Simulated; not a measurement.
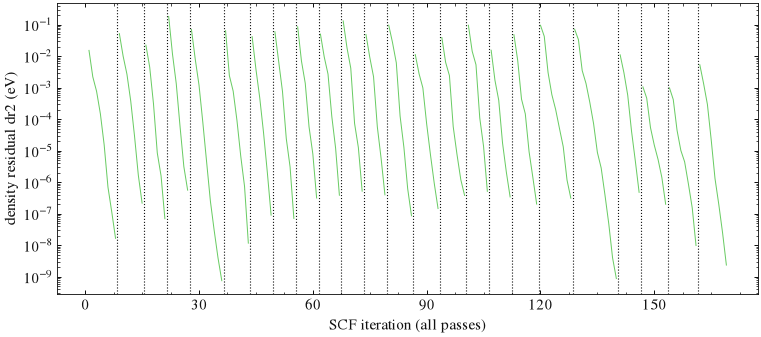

Figure. SCF iterations of a calculation: density residual dr2. The run: PbSe$_{2}$ (P1, 6 atoms in the cell), by DFT PBE, scalar-relativistic, plane waves, PAW; cutoff 420 eV, 7×7×5 k-mesh, Gaussian smearing of 0.05 eV. Each stretch between dotted lines is the SCF of one geometry step of a relaxation. The starting density is a sum of atomic densities corrected by a trained network.

It was still iterating, at step 169, when the time limit ended it. There are 24 passes, of 6 to 12 iterations. In pass 24, the residual is still falling at the last step (down to 2.4 × 10⁻⁹). The residual starts near 0.02 and ends near 2 × 10⁻⁹ eV.

The PBE cell relaxation behind this was stopped at its time limit after 26 min of wall time on 2 threads of Arm Neoverse V2. Shared host; development build.
